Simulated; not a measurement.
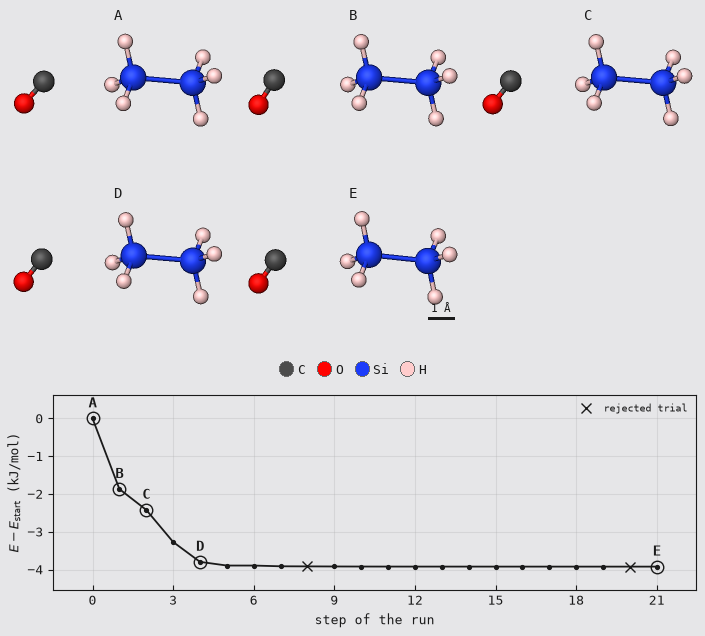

Frames of a relaxation of CH₆OSi₂, marked on the history of the run. The picture is a ball-and-stick view, seen at a tilt.

Computed with RKS PBE0-D4/def2-TZVP. (force threshold 0.005 eV/Å; at most 200 steps)

Describe the path.

The C atom moves most after the best rigid fit: 0.13 Å. Largest moves by element: C 0.13 Å, O 0.08 Å, H 0.07 Å, Si 0.05 Å. Some distances before and after: H–Si 1.506 → 1.488 Å, C–O 1.142 → 1.123 Å, Si–Si 2.354 → 2.339 Å. Over 19 accepted moves (21 points after the start) the energy falls by 3.92 kJ/mol. Largest force component: 1.6 eV/Å at the start, 0.00032 eV/Å at the end. The line search rejected the trial steps at points 8, 20 of the run. The forces were under the threshold at step 9, but the run went on from there. Cost: 41 s on 4 threads of Arm Neoverse V1, on a shared host. From step 0 to 1: the C atom moves most (0.19 Å), energy −1.87 kJ/mol. From step 1 to 2: the C atom moves most (0.08 Å), energy −0.55 kJ/mol. From step 2 to 4: the O atom moves most (0.04 Å), energy −1.38 kJ/mol. From step 4 to 21: the O atom moves most (0.06 Å), energy −0.13 kJ/mol.

```tsv
step	E − E(0), kJ/mol	largest force component, eV/Å	note
0	0.00	1.5718	
1	-1.87	1.7090	
2	-2.42	1.3967	
3	-3.27	0.4755	
4	-3.80	0.2741	
5	-3.89	0.0263	
6	-3.89	0.0254	
7	-3.91	0.0093	
8	-3.91	0.0253	rejected
9	-3.92	0.0032	
10	-3.92	0.0097	
11	-3.92	0.0116	
12	-3.92	0.0091	
13	-3.92	0.0053	
14	-3.92	0.0014	
15	-3.92	0.0076	
16	-3.92	0.0117	
17	-3.92	0.0124	
18	-3.92	0.0106	
19	-3.92	0.0051	
20	-3.92	0.0039	rejected
21	-3.92	0.0003
```

Limits of the set-up: the start holds two separate molecules, 3.2 Å apart at their closest, whose relative position is a soft coordinate.
